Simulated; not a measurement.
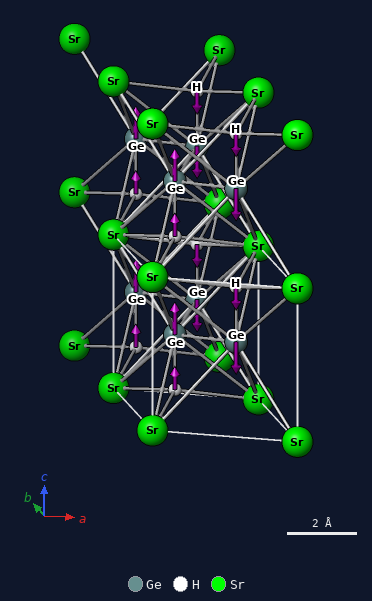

This is a relaxation of a crystal of SrGe$_{2}$H$_{2}$ (a generated structure, set up in P-3m1). The starting structure is drawn; purple arrows show the displacements (the part carried along by the change of the cell is left out), magnified 5 times.

The picture is a ball-and-stick view of the cell of the calculation, reduced to other axes, repeated 1 × 2 × 2 with one cell outlined, seen slightly off an axis. Lengths and directions refer to the drawn axes.

The start is a swapped structure.

Computed with DFT, PAW plane waves, r2SCAN.

Input file:
```yaml
crystal:
  lattice:
    - [2.202524, 3.814881, 0.0]
    - [-2.202524, 3.814881, 0.0]
    - [0.0, 0.0, 4.711673]
  atoms:
    - { symbol: Ge, position: [0.3333, 0.3334, 0.4656] }
    - { symbol: Ge, position: [0.6667, 0.6666, 0.5344] }
    - { symbol: H, position: [0.3333, 0.3334, 0.1067] }
    - { symbol: H, position: [0.6667, 0.6666, 0.8933] }
    - { symbol: Sr, position: [0.0, 0.0, 0.0] }
  symmetry: { tolerance: 0.0003 }
kpoints:
  mp_grid: { grid: [7, 7, 6], shift: [0, 0, 0] }
magnetization:
  spin_polarized: false
scf:
  occupations: { method: fermi_dirac }
  lower_state_search: "off"
hamiltonian:
  pseudopotentials: { kind: paw }
  xc: r2scan
basis:
  ecutwfc: 500
  fft_grid_basis: typed
relax:
  max_steps: 40
  cell: { p_target: 0.0 }
  f_tol: 0.03
output:
  forces: true
  stress: true
  eigenvalues: true
  bader: true
  populations: true
  elf: true
  write_potential: true
  volumetric_format: npy
  dos:
    e_range: [-12, 8]
    de: 0.05
    projected: { site_lists: { Ge: [Ge], H: [H], Sr: [Sr] } }
  write_density: true
checkpoint:
  read: saved_state
```

Command:
```bash
dft run input.yaml --threads 2 --pin off --max-ram 2560MiB --backend cpu --events-out ev --progress --plain --runs-dir out
```

### Which element moves most?

Germanium: up to 0.20 Å, against 0.15 Å for hydrogen.

### What happened in the run?

The largest moves relative to the cell, 0.20 Å, are those of Ge1 and Ge2. Ge2 goes along −c. By element the largest moves are Ge 0.20 Å, H 0.15 Å. Sr stays in place. The volume changes by +6.3 %, with a = b 4.405 → 4.706 Å (+6.8 %), c 4.712 → 4.389 Å (−6.8 %). Among the contacts that change: H3–Sr5 2.592 → 2.786 Å, Ge1–Sr5 3.359 → 3.527 Å, Ge1–Ge2 2.564 → 2.719 Å, Ge1–Sr5 (another image) 3.579 → 3.459 Å. The space group stays P-3m1 (No. 164). The energy falls by 0.640 eV per cell of the calculation in 6 accepted moves (7 points after the start). Largest force component: 1.4 eV/Å at the start, 0.00033 eV/Å at the end. Pressure: 3.39 GPa at the start and 0.01 GPa at the end. The SCF was repeated once at an unchanged geometry on a basis and grid sized afresh for the cell, which shifted the energy by 2.5 meV per cell of the calculation at most.

The run behind this (5 atoms in its input) needed 1.9 min of wall time on 2 threads of AMD EPYC 7R43 (Zen 3), with a peak memory of 0.69 GiB. The host was shared, so the time is rough. The program was a development build.
